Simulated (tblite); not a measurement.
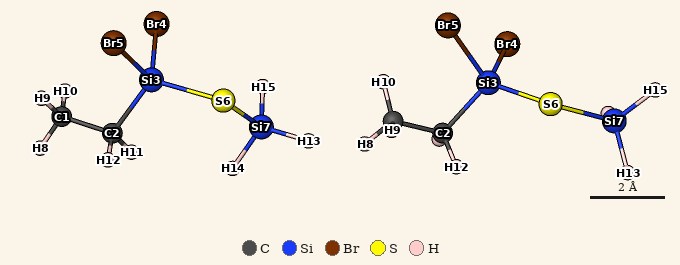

Two geometries of C2H8Br2SSi2, drawn at one scale. One is the start of a relaxation, the other its converged end. A ball-and-stick model, seen face on.

Theory: tblite, GFN2-xTB geometry optimisation, gas phase. 

Which of the two is the end point?

Answer. The left one is the relaxed one. H15 moves most after the best rigid fit: 2.25 Å. Largest moves by element: H 2.25 Å, Br 1.27 Å, Si 0.73 Å, C 0.72 Å, S 0.47 Å. Some distances before and after: Si3–Br5 2.278 → 2.214 Å, Si7–H13 1.489 → 1.448 Å, Si3–S6 2.109 → 2.146 Å, C2–H12 1.128 → 1.092 Å. Bond angles that change, for instance: Si3–S6–Si7 114.6° → 104.7°, H13–Si7–H15 105.8° → 115.4°, S6–Si7–H14 114.6° → 106.4°. Among other motions, groups turn about S6–Si7 by about 60°, C2–Si3 by about 55°, Si3–S6 by about 30°. After 162 geometry steps the energy has fallen by 0.478 eV. The run took 3.2 s on 1 thread of Arm Neoverse N1, on a shared host.
